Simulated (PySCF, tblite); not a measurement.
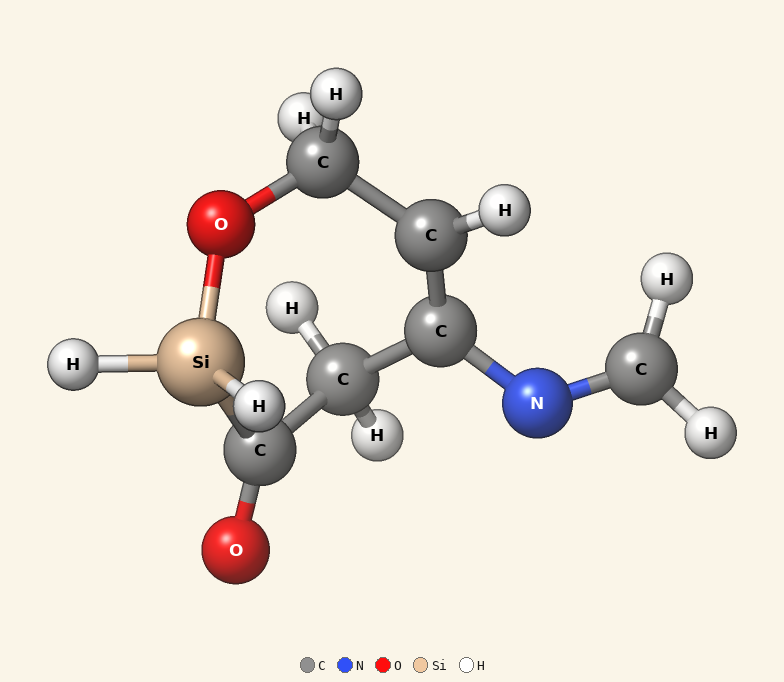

A ball-and-stick model of a molecule.

The computed structure is the end point of a GFN2-xTB optimisation. A GFN2-xTB frequency run at this geometry shows a minimum.

> Which formula does it have?

C6H9NO2Si, 19 atoms: 6 carbon, 9 hydrogen, 1 nitrogen, 2 oxygen and 1 silicon.

> Does it have rings?

Independent rings (smallest set): 1 of 7 members.

> Write the SMILES.

C=NC1=CCO[SiH2]C(=O)C1

> Name functional groups in it.

Among them: alkene, imine, Si–H bond, Si–O bond.

The parts below concern this one geometry. Atoms keep their numbers from picture to picture.

Symmetry

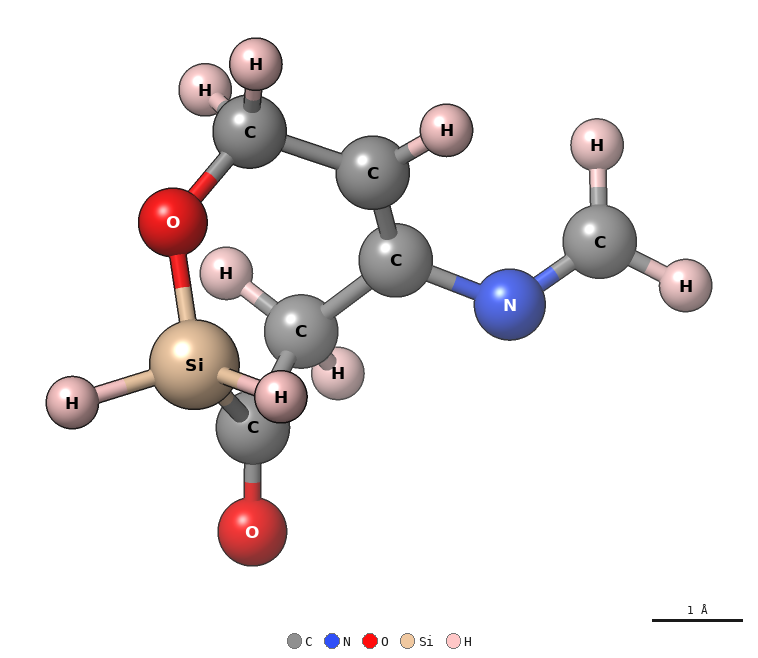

Depth is shown by fading: the farther an atom, the more it takes the colour of the background. A GFN2-xTB frequency run at this geometry shows a minimum. Masses are those of the most abundant isotopes; constants are for the rigid equilibrium geometry.

> What kind of rotor is it, and what are its rotational constants in cm⁻¹?

An asymmetric top (C1): A = 0.0541, B = 0.0340, C = 0.0236 cm⁻¹. Ray's parameter κ is −0.32, nearer the prolate limit.

Dipole moment

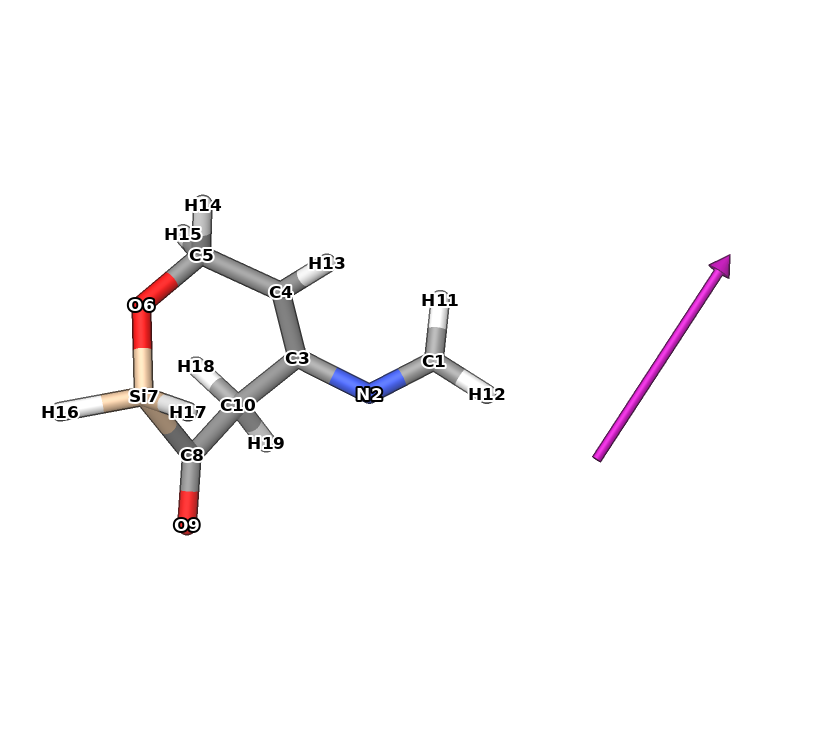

The arrow beside the molecule shows the direction of the dipole moment, from the negative to the positive end (its length means nothing). A GFN2-xTB frequency run at this geometry shows a minimum. Level of theory: PBE0/pcSseg-1, gas phase (PySCF 2.14.0).

> How large is the dipole moment?

4.38 D; it points from the side of O9 to the side of H11 (the outermost atoms at the two ends).

Charges

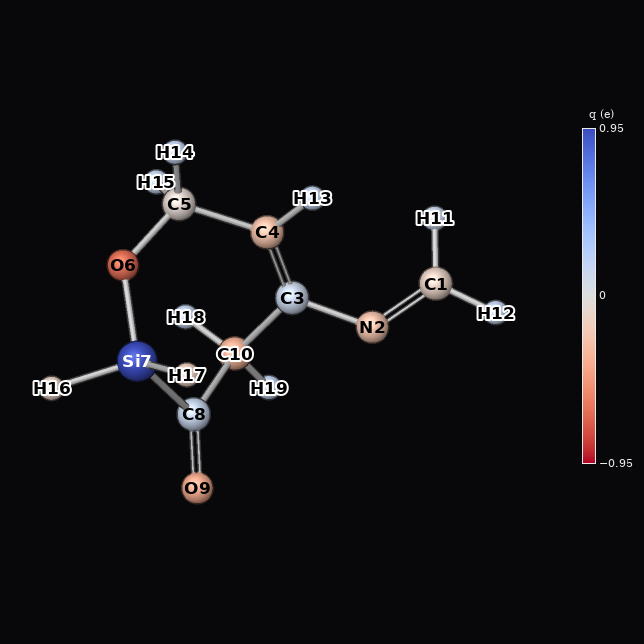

Atoms are coloured by their IAO charges. A GFN2-xTB frequency run at this geometry shows a minimum. Properties computed with PBE0/pcSseg-1, gas phase (PySCF 2.14.0).

> Which atom carries the highest charge (most positive or least negative)?

Si7 (0.94 e).

> And the lowest?

O6 (−0.65 e).

List the IAO charges.

```csv
atom,value (e)
C1,−0.11
N2,−0.23
C3,0.11
C4,−0.24
C5,−0.06
O6,−0.65
Si7,0.94
C8,0.13
O9,−0.37
C10,−0.33
H11,0.12
H12,0.16
H13,0.15
H14,0.15
H15,0.14
H16,−0.12
H17,−0.14
H18,0.16
H19,0.17
```

NMR shielding

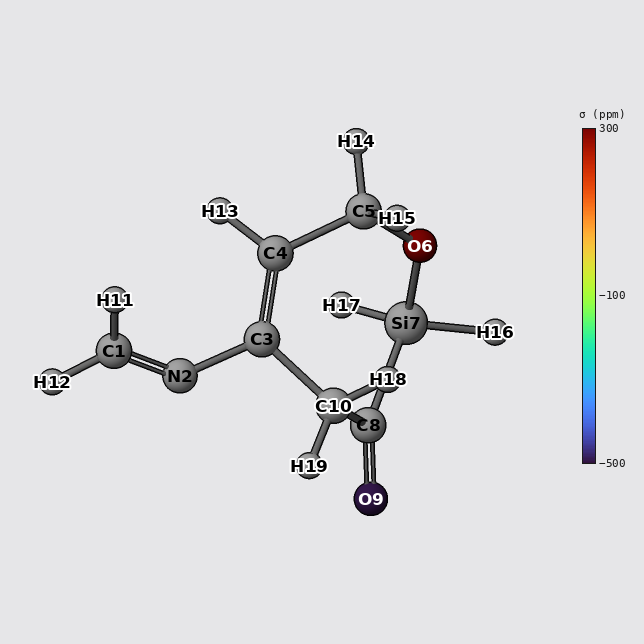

Atoms are coloured by their isotropic NMR shieldings (O only, the others grey). A GFN2-xTB frequency run at this geometry shows a minimum. Method: GIAO PBE0/pcSseg-1 NMR shielding, non-relativistic, gas phase (PySCF 2.14.0).

List the isotropic NMR shieldings of the O atoms.

| atom | σ (ppm) |
| --- | --- |
| O6 | 298.8 |
| O9 | −491.5 |

The geometry is semi-empirical. Around Si such bond lengths and angles can be off by a tenth of an ångström or more and by several degrees, and values that hang on the shape move with them.

Wall-clock, with 19 atoms in the input: PBE0/pcSseg-1 NMR shielding in PySCF, 50 s, on one thread of Arm Neoverse V2. The hosts were shared with other jobs, which can slow a run.
